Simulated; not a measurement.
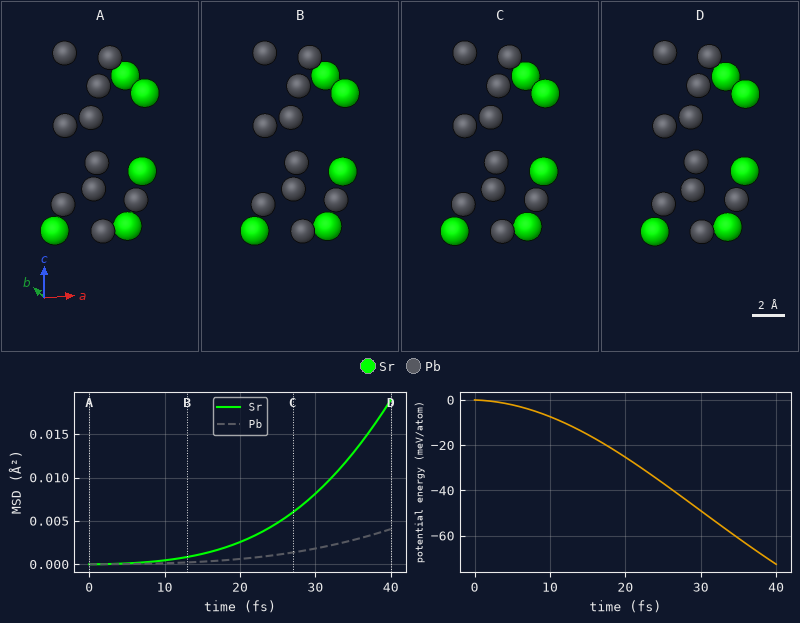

Molecular dynamics of a slab of composition SrPb3 (12 atoms in the cell), 40 fs long. Frames (A at 0 fs, B at 13 fs, C at 27 fs, D at 40 fs) and the history of the run. Style: spheres-only. Shown: the simulation cell, with the vacuum cut short, slightly off an axis.

Theory: DFT, PAW plane waves, PBE. Set-up: plane-wave cutoff 420 eV; k-point mesh 3 × 3 × 1; cold smearing 0.15 eV; Nosé-Hoover thermostat (NVT); set temperature 100 K; time step 1 fs.

### What do the frames and curves show?

The mean temperature in the second half is 476 K (standard deviation 94 K). That is above the set 100 K, because the structure releases potential energy faster than the thermostat removes it. The potential energy is still drifting at the end, so the run hasn't reached equilibrium. The potential energy in the second half lies on average 49.0 meV per atom below the first frame. Root-mean-square distances from the starting positions over the second half, with the common drift of all atoms taken out: Sr 0.10 Å, Pb 0.04 Å. The run lasts only 40 fs, too short to tell vibration from diffusion.

Limits of the set-up: the k-point mesh is coarse for a cell with partly filled bands.

Cost: 2.3 min on 2 threads of Intel(R) Xeon(R) 6975P-C (Granite Rapids) (shared host), peak memory 1.1 GiB.
